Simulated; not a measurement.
# Atoms in Si₃Ge

Si₃Ge in the trigonal space group R3̄m, with a = 7.707 Å and c = 9.435 Å. Cell and atoms were relaxed with LDA.

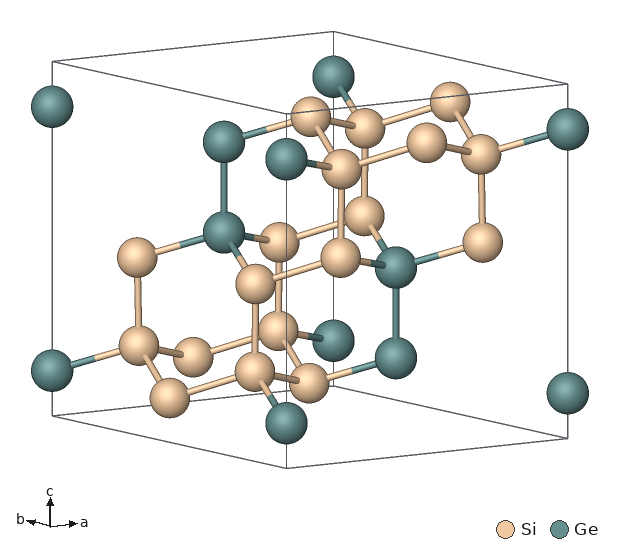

Thin lines mark the conventional cell.

Each Si has three Si and one Ge neighbours, 2.34–2.37 Å away, at the corners of a tetrahedron. Each Ge has three Si and one Ge neighbours, 2.37–2.41 Å away, at the corners of a tetrahedron. The bonds link all atoms into one three-dimensional net.

The conventional cell holds 6 formula units in 485.4 Å³, which makes a density of 3.22 g/cm³. This arrangement was built for the calculation; it isn't taken from a measured crystal.

Measured cost: 5 s on 4 threads of Arm Neoverse V2, shared host (cell relaxation, LDA, Si3Ge, 8 atoms, k-mesh 6×6×6, cutoff 420 eV).
